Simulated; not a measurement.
# Geometry relaxation of MoHBrCl3F3

System: MoHBrCl3F3.
Method: RKS PBE/def2-SVP.

The input holds or restrains some coordinates. It belongs to a series of runs on one base structure; here: pulled along the bonds that form and break, towards end A.

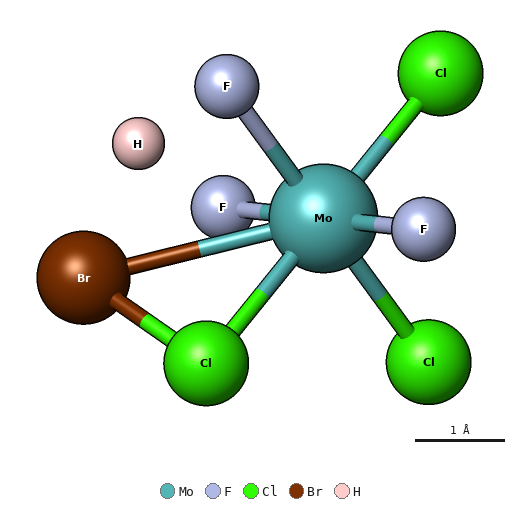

**Figure 1.** The structure as given in the input (ball-and-stick view, seen at a tilt). Sticks mark near contacts.

## The input
```yaml
crystal:
  periodic: [false, false, false]
  atoms:
    - { symbol: Mo, position_ang: [0.0, 0.0, 0.0] }
    - { symbol: F, position_ang: [0.0, 0.0, 2.12] }
    - { symbol: Cl, position_ang: [2.31, 0.0, 0.0] }
    - { symbol: F, position_ang: [0.0, 1.77, 0.0] }
    - { symbol: Cl, position_ang: [-2.31, 0.0, 0.0] }
    - { symbol: F, position_ang: [0.0, -1.77, 0.0] }
    - { symbol: Cl, position_ang: [0.0, 0.0, -2.31] }
    - { symbol: Br, position_ang: [-1.989, 1.7476, 0.8797] }
    - { symbol: H, position_ang: [-0.9136, 0.8028, 2.0448] }
basis:
  gaussian: { orbitals: def2-SVP }
hamiltonian:
  xc: pbe
relax:
  f_tol: 0.15
  max_steps: 25
  restrain:
    - { distance: [0, 7], at: 3.69, k: 30.0 }
    - { distance: [8, 1], at: 2.12, k: 30.0 }
    - { distance: [0, 1], at: 1.77, k: 30.0 }
    - { distance: [8, 7], at: 1.55, k: 30.0 }
output:
  orbitals: {}
```

Run on 4 threads of Intel Xeon @ 2.80GHz (Skylake/Cascade Lake), 24 GiB of memory available, shared host.

Run as:
```bash
dft run input.yaml --threads 4 --pin off --max-ram 5120MiB --backend cpu --events-out ev --progress --plain --runs-dir out
```

## The program's output
```
The last accepted step is kept in [file] (removed where the run ends without a failure and the disk answers)
Engine: dft, x86_64-unknown-linux-gnu
Functional definition: PBE
  parameter kappa = 0.804
  parameter beta = 0.06672455060314922
  exchange = pbe_x(kappa = kappa, mu = beta*pi^2/3)
  correlation = pbe_c(beta = beta)
1735 factors; their error is unknown
mean field evaluation 1: about -117570.4224 eV, gradient 5.7e1 eV
mean field evaluation 2: about -117512.1423 eV, gradient 1.7e2 eV
mean field evaluation 4: about -117571.5986 eV, gradient 4.8e1 eV
mean field evaluation 8: about -117564.8024 eV, gradient 5.3e1 eV
mean field evaluation 16: about -117577.1386 eV, gradient 1.3e-1 eV
mean field evaluation 32: about -117574.7975 eV, gradient 9.9e0 eV
mean field -117577.13871422 eV, -4320.8801511007 hartree, gradient 1.2e-5 eV, S^2 0.000000; 4 other end points of the search recorded, 0 dependent functions left out
the calculation of the forces begins
reference -117577.13878635 eV, -4320.8801537514 hartree; 64, 64 occupied and 100, 100 virtual orbitals, 1735 factors
relax step   1: F+E_penalty+E_count = -117577.13871422 eV  Δ(F+E_penalty+E_count) = +0.000e0 eV  max|allowed force component| = 7.586e0 eV/Å  E_restraint = 27.48884486 eV  max|allowed force component, restraints' pulls added| = 2.537e1 eV/Å  Δτ_max = 0.0000 Å  (184 SCF iters, accepted)
  distance Mo 0 - Br 7 = 2.7900 Å
  distance H 8 - F 1 = 1.2185 Å
  distance Mo 0 - F 1 = 2.1200 Å
  distance H 8 - Br 7 = 1.8457 Å
these checks for a lower state are left out or cut short: starts, cluster_reference, orbital_swaps, neighbouring_geometries, increment
1735 factors; their error is unknown
mean field evaluation 64: about -117579.7001 eV, gradient 1.8e-2 eV
mean field -117579.70013168 eV, -4320.9742814559 hartree, gradient 6.1e-5 eV, S^2 0.000000; 1 other end points of the search recorded, 0 dependent functions left out
[... from here on the field's lines of each further geometry are left out, up to the last ...]
relax step   2: F+E_penalty+E_count = -117579.70013168 eV  Δ(F+E_penalty+E_count) = -2.561e0 eV  max|allowed force component| = 5.680e0 eV/Å  E_restraint = 13.70856059 eV  max|allowed force component, restraints' pulls added| = 1.890e1 eV/Å  Δτ_max = 0.1949 Å  (114 SCF iters, accepted)
relax step   3: F+E_penalty+E_count = -117580.47055487 eV  Δ(F+E_penalty+E_count) = -7.704e-1 eV  max|allowed force component| = 4.975e0 eV/Å  E_restraint = 8.06396047 eV  max|allowed force component, restraints' pulls added| = 1.496e1 eV/Å  Δτ_max = 0.0969 Å  (105 SCF iters, accepted)
relax step   4: F+E_penalty+E_count = -117581.43546828 eV  Δ(F+E_penalty+E_count) = -9.649e-1 eV  max|allowed force component| = 3.926e0 eV/Å  E_restraint = 2.81135002 eV  max|allowed force component, restraints' pulls added| = 8.317e0 eV/Å  Δτ_max = 0.1428 Å  (101 SCF iters, accepted)
relax step   5: F+E_penalty+E_count = -117582.68323388 eV  Δ(F+E_penalty+E_count) = -1.248e0 eV  max|allowed force component| = 2.505e0 eV/Å  E_restraint = 0.27486263 eV  max|allowed force component, restraints' pulls added| = 3.232e0 eV/Å  Δτ_max = 0.1901 Å  (54 SCF iters, accepted)
relax step   6: F+E_penalty+E_count = -117583.60336880 eV  Δ(F+E_penalty+E_count) = -9.201e-1 eV  max|allowed force component| = 2.268e0 eV/Å  E_restraint = 0.09020015 eV  max|allowed force component, restraints' pulls added| = 1.378e0 eV/Å  Δτ_max = 0.1947 Å  (53 SCF iters, accepted)
relax step   7: F+E_penalty+E_count = -117583.76107978 eV  Δ(F+E_penalty+E_count) = -1.577e-1 eV  max|allowed force component| = 2.260e0 eV/Å  E_restraint = 0.08291110 eV  max|allowed force component, restraints' pulls added| = 1.029e0 eV/Å  Δτ_max = 0.2000 Å  (39 SCF iters, accepted)
relax step   8: F+E_penalty+E_count = -117583.87038250 eV  Δ(F+E_penalty+E_count) = -1.093e-1 eV  max|allowed force component| = 2.067e0 eV/Å  E_restraint = 0.08470765 eV  max|allowed force component, restraints' pulls added| = 3.357e-1 eV/Å  Δτ_max = 0.2000 Å  (43 SCF iters, accepted)
the calculation of the forces begins
reference -117583.90711298 eV, -4321.1288851670 hartree; 64, 64 occupied and 100, 100 virtual orbitals, 1735 factors
relax step   9: F+E_penalty+E_count = -117583.90704115 eV  Δ(F+E_penalty+E_count) = -3.666e-2 eV  max|allowed force component| = 1.951e0 eV/Å  E_restraint = 0.08520585 eV  max|allowed force component, restraints' pulls added| = 4.685e-2 eV/Å  Δτ_max = 0.2000 Å  (44 SCF iters, accepted)
  distance Mo 0 - Br 7 = 3.7196 Å
  distance H 8 - F 1 = 2.1209 Å
  distance Mo 0 - F 1 = 1.8208 Å
  distance H 8 - Br 7 = 1.5028 Å
1735 factors; their error is unknown
mean field evaluation 160: about -117584.0291 eV, gradient 1.4e-1 eV
mean field evaluation 192: about -117583.7572 eV, gradient 1.7e0 eV
```

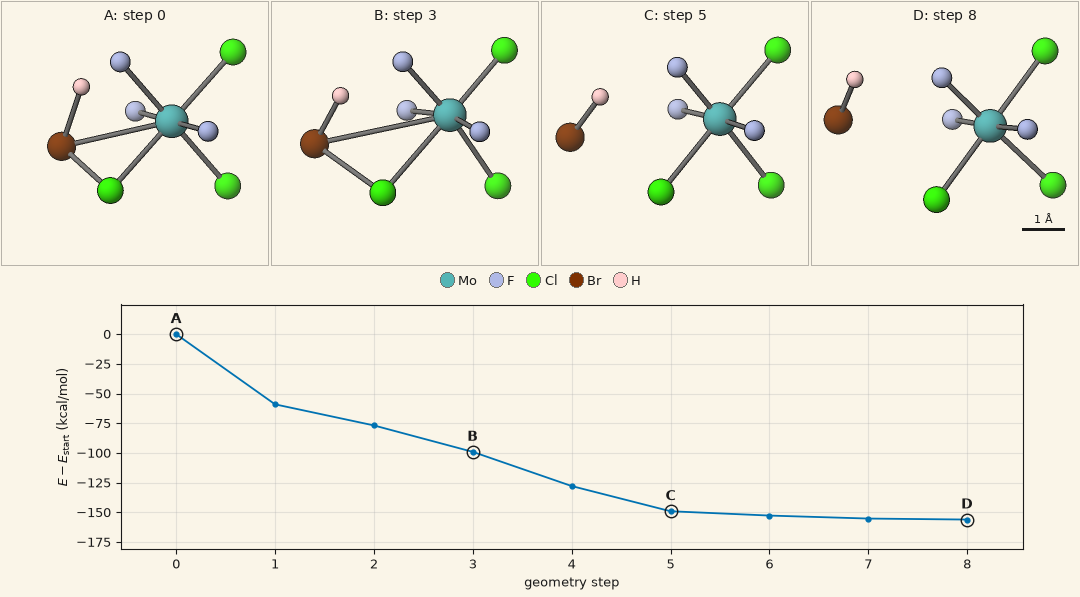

**Figure 2.** Frames of the restrained relaxation (ball-and-stick view, seen at a tilt) above the curves, on which the letters mark them (the first geometry is step 0 here and step 1 in the log).

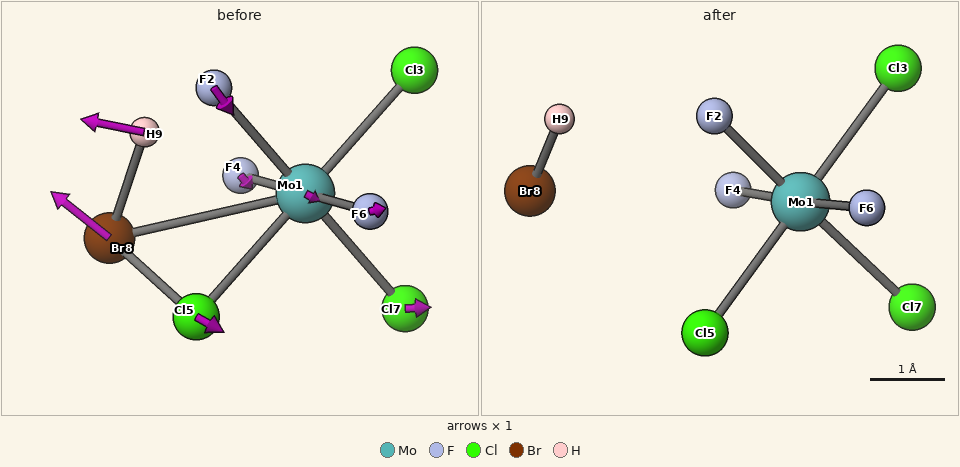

**Figure 3.** Before (left) and after (right) the restrained relaxation, at one scale (ball-and-stick view, seen at a tilt). The pink arrows give the displacements, at true length. The largest move after the best rigid fit is that of Br8, 1.03 Å. Largest moves by element: Br 1.03 Å, H 0.90 Å, F 0.51 Å, Cl 0.45 Å, Mo 0.23 Å. Distances before and after: Cl5–Br8 1.983 → 3.297 Å, Mo1–Br8 2.790 → 3.720 Å, Br8–H9 1.846 → 1.503 Å, Mo1–F2 2.120 → 1.821 Å. Bonds break: Cl5–Br8 (1.98 → 3.30 Å), Mo1–Br8 (2.79 → 3.72 Å). Among the angles that change: F4–Mo1–F6 180.0° → 177.6°. The energy falls by 156.1 kcal/mol in 8 geometry steps. Largest force component: 7.6 eV/Å at the start, 2 eV/Å at the end. (Atoms are counted from 1 in the order of the input.)

```
mean field -117583.90704115 eV, -4321.1288825275 hartree, gradient 2.6e-5 eV, S^2 0.000000; 4 other end points of the search recorded, 0 dependent functions left out
the calculation of the forces begins
reference -117583.90711298 eV, -4321.1288851670 hartree; 64, 64 occupied and 100, 100 virtual orbitals, 1735 factors
Total energy: -117583.90711298 eV, -4321.1288851670 hartree
Atom 0 at     0.064729    -0.124542    -0.179990 Å, force     0.607674    -0.616331    -1.950745 eV/Å
Atom 1 at    -0.077450    -0.006811     1.631409 Å, force    -0.120393     0.056555     1.480603 eV/Å
Atom 2 at     2.367240    -0.008304     0.051003 Å, force    -0.006211     0.024914     0.034551 eV/Å
Atom 3 at    -0.012837     1.719614    -0.300113 Å, force     0.015154    -0.022731    -0.033239 eV/Å
Atom 4 at    -2.216588    -0.309502    -0.372476 Å, force    -0.008257     0.018314     0.031356 eV/Å
Atom 5 at     0.178488    -1.971468     0.010327 Å, force     0.009660     0.017506    -0.032182 eV/Å
Atom 6 at     0.298123    -0.280262    -2.467753 Å, force     0.009962    -0.037945    -0.007585 eV/Å
Atom 7 at    -2.092476     2.243144     1.710970 Å, force     0.145208    -0.353417     1.328500 eV/Å
Atom 8 at    -1.411827     1.288531     2.651121 Å, force    -0.652796     0.913134    -0.851259 eV/Å
Dipole moment:    -0.091813     0.020773     0.123109 e Å
```

## Trajectory as extended XYZ (Å, eV, eV/Å), 9 frames, from step=1 to step=9
```
9
Properties=species:S:1:pos:R:3:forces:R:3 step=1 energy=-117577.13871
Mo    0.0000    0.0000    0.0000    6.1262  -1.5679  -1.7978
F     0.0000    0.0000    2.1200   -1.8829   1.7037   0.6613
Cl    2.3100    0.0000    0.0000    0.2851   0.0761   0.2072
F     0.0000    1.7700    0.0000    3.8719   3.5979  -1.7295
Cl   -2.3100    0.0000    0.0000   -5.1928  -7.2025  -4.2483
F     0.0000   -1.7700    0.0000   -0.7582  -2.8614   0.4513
Cl    0.0000    0.0000   -2.3100   -0.3701  -0.0429  -0.2826
Br   -1.9890    1.7476    0.8797   -3.8355   7.5864   6.5609
H    -0.9136    0.8028    2.0448    1.7563  -1.2894   0.1775
9
Properties=species:S:1:pos:R:3:forces:R:3 step=2 energy=-117579.70013
Mo    0.1280   -0.0673    0.0046    0.6862   1.0284  -2.6388
F     0.0722   -0.0625    2.0615   -1.5244   1.2421  -0.3573
Cl    2.3259   -0.0002    0.0018    1.6111  -0.0460   0.2121
F     0.0258    1.7729   -0.0090    1.5237   0.5550  -0.6420
Cl   -2.3354   -0.0355   -0.0224   -0.1931  -4.3961  -2.3425
F    -0.0030   -1.8091    0.0041   -0.3083  -3.6849   0.6712
Cl   -0.0021   -0.0012   -2.3118    0.2618   0.0215  -0.1057
Br   -2.0965    1.8568    1.0002   -2.0258   5.1057   5.6804
H    -1.0176    0.8966    2.0055   -0.0312   0.1742  -0.4772
9
Properties=species:S:1:pos:R:3:forces:R:3 step=3 energy=-117580.47056
Mo    0.1767   -0.0990    0.0044   -1.0402   2.4865  -1.9605
F     0.1209   -0.1050    2.0236   -1.0898   0.8846  -0.6040
Cl    2.3385   -0.0007    0.0030    2.1945  -0.0545   0.1242
F     0.0338    1.7699   -0.0115    1.0909  -0.2616  -0.3586
Cl   -2.3341   -0.0522   -0.0308    0.3681  -3.6582  -1.9788
F    -0.0040   -1.8317    0.0077   -0.2465  -3.8415   0.5364
Cl   -0.0003   -0.0013   -2.3122    0.3387  -0.0515  -0.0167
Br   -2.1463    1.9110    1.0632   -0.8669   3.6558   4.9746
H    -1.0878    0.9593    1.9871   -0.7488   0.8403  -0.7166
9
Properties=species:S:1:pos:R:3:forces:R:3 step=4 energy=-117581.43547
Mo    0.2195   -0.1281    0.0123   -2.4159   2.8969  -1.7766
F     0.1915   -0.1655    1.9555   -0.6779   0.5261  -0.3204
Cl    2.3655   -0.0015    0.0033    2.4178  -0.0591  -0.0031
F     0.0403    1.7613   -0.0120    0.8166  -0.7867  -0.1006
Cl   -2.3242   -0.0832   -0.0481    0.8483  -2.7342  -1.4315
F    -0.0058   -1.8687    0.0119   -0.0460  -3.3011   0.3136
Cl    0.0046   -0.0029   -2.3104    0.4113  -0.1340   0.1230
Br   -2.2013    1.9838    1.1499   -0.1350   2.3177   3.9258
H    -1.1926    1.0552    1.9721   -1.2190   1.2743  -0.7302
9
Properties=species:S:1:pos:R:3:forces:R:3 step=5 energy=-117582.68323
Mo    0.2261   -0.1478    0.0013   -2.5048   1.6797  -2.4753
F     0.2373   -0.2071    1.8515   -0.4774   0.3139   1.0513
Cl    2.4193   -0.0058   -0.0020    1.4191  -0.1448  -0.1248
F     0.0536    1.7356   -0.0070    0.4901  -0.6835   0.1222
Cl   -2.2849   -0.1466   -0.0794    1.1917  -1.3913  -0.5963
F     0.0025   -1.9342    0.0149    0.3753  -1.7303   0.0769
Cl    0.0227   -0.0112   -2.3110    0.4434  -0.1962   0.0660
Br   -2.2751    2.1018    1.2793    0.1351   1.0204   2.3403
H    -1.3041    1.1657    1.9869   -1.0725   1.1321  -0.4603
9
Properties=species:S:1:pos:R:3:forces:R:3 step=6 energy=-117583.60337
Mo    0.1511   -0.1431   -0.0475   -0.8259  -0.2176  -2.2677
F     0.1743   -0.1880    1.7790   -0.3270   0.2298   1.5564
Cl    2.4212   -0.0355   -0.0277    0.3974  -0.1735  -0.0774
F     0.0635    1.7192    0.0094    0.1139  -0.2380   0.0399
Cl   -2.2032   -0.2536   -0.1186    0.5426  -0.2697  -0.0788
F     0.0735   -1.9934    0.0097    0.4747  -0.2235  -0.0794
Cl    0.0801   -0.0384   -2.3475    0.2564  -0.1238  -0.0633
Br   -2.3045    2.2334    1.4197    0.2876  -0.0015   1.3603
H    -1.3588    1.2499    2.0581   -0.9197   1.0178  -0.3900
9
Properties=species:S:1:pos:R:3:forces:R:3 step=7 energy=-117583.76108
Mo    0.1256   -0.1436   -0.0852   -0.3932  -0.3135  -2.2596
F     0.1038   -0.1411    1.7380   -0.2747   0.1740   1.6389
Cl    2.4086   -0.0442   -0.0171    0.2723  -0.1000  -0.0190
F     0.0395    1.7143   -0.0633    0.1003  -0.1623   0.0105
Cl   -2.2055   -0.2704   -0.1895    0.4050  -0.1472   0.0047
F     0.1226   -1.9961    0.0001    0.2929  -0.1422  -0.0545
Cl    0.1413   -0.0981   -2.3883    0.1648  -0.0959  -0.0467
Br   -2.2612    2.2414    1.4862    0.2743  -0.1516   1.3945
H    -1.3773    1.2883    2.2535   -0.8418   0.9386  -0.6689
9
Properties=species:S:1:pos:R:3:forces:R:3 step=8 energy=-117583.87038
Mo    0.0875   -0.1353   -0.1326    0.3151  -0.5486  -2.0675
F     0.0159   -0.0809    1.6884   -0.1980   0.1169   1.5574
Cl    2.3887   -0.0402    0.0085    0.0808  -0.0058   0.0321
F     0.0037    1.7160   -0.1649    0.0841  -0.0894  -0.0436
Cl   -2.2078   -0.3007   -0.2700    0.1052  -0.0303   0.0199
F     0.1654   -1.9889   -0.0048    0.1033  -0.0015  -0.0412
Cl    0.2250   -0.1803   -2.4324    0.0377  -0.0536  -0.0127
Br   -2.1816    2.2598    1.5905    0.2048  -0.3099   1.3689
H    -1.3995    1.3008    2.4519   -0.7330   0.9221  -0.8134
9
Properties=species:S:1:pos:R:3:forces:R:3 step=9 energy=-117583.90704
Mo    0.0647   -0.1245   -0.1800    0.6077  -0.6163  -1.9507
F    -0.0775   -0.0068    1.6314   -0.1204   0.0566   1.4806
Cl    2.3672   -0.0083    0.0510   -0.0062   0.0249   0.0346
F    -0.0128    1.7196   -0.3001    0.0152  -0.0227  -0.0332
Cl   -2.2166   -0.3095   -0.3725   -0.0083   0.0183   0.0314
F     0.1785   -1.9715    0.0103    0.0097   0.0175  -0.0322
Cl    0.2981   -0.2803   -2.4678    0.0100  -0.0379  -0.0076
Br   -2.0925    2.2431    1.7110    0.1452  -0.3534   1.3285
H    -1.4118    1.2885    2.6511   -0.6528   0.9131  -0.8513
```

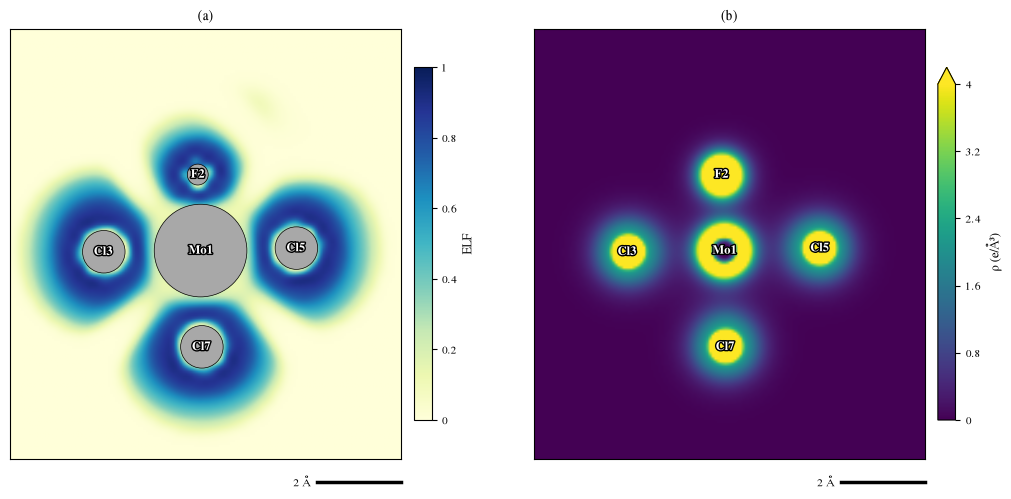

**Figure 4.** (a) electron localisation function; (b) electron density on the plane of atoms Cl3, Mo1 and Cl7. Grey discs, where drawn, cover atomic cores. Atoms in the plane: Mo, F and Cl. Mo–F (1.82 Å): ρ is about 1.2 e/Å³ halfway; the ELF peaks at about 0.85 in the valence shell of F, 0.5 Å from its nucleus, and drops to about 0.25 between the two atoms. Mo–Cl (2.30 Å): ρ is about 0.64 e/Å³ halfway; the ELF peaks at about 0.85 in the valence shell of Cl, 0.8 Å from its nucleus, and is about 0.35 at the midpoint.

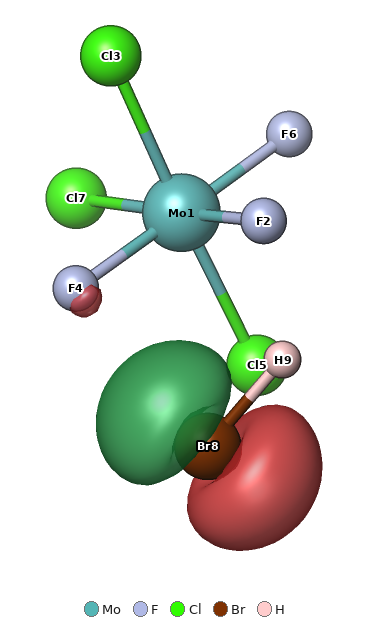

**Figure 5.** One frontier orbital at ±0.2 Å⁻³ᐟ² (green and red are the two phases), seen at an oblique angle. The HOMO−1, at −7.33 eV.

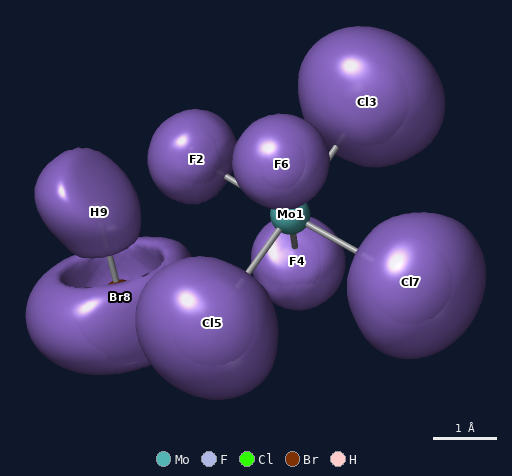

**Figure 6.** Isosurface of the ELF at 0.75 (purple), seen at a tilt. Only the valence region is drawn (cores and ρ < 0.01 e/Å³ removed). Values along some short contacts: Mo–F (1.82 Å): the ELF peaks at about 0.85 in the valence shell of F, 0.5 Å from its nucleus, and drops to about 0.25 between the two atoms.

## Results in brief

```csv
quantity,value
outcome,converged under the restraints of the input
total energy,−117583.9071 eV
mean-field energy,−117583.9071 eV
"largest force (length of the vector) at the end, held atoms and coordinates included",2.134 eV/Å
wall time,40 s (CPU time 2.5 min)
peak memory,0.49 GiB
```

The run takes a singlet; with an open-shell metal another spin state may lie lower.
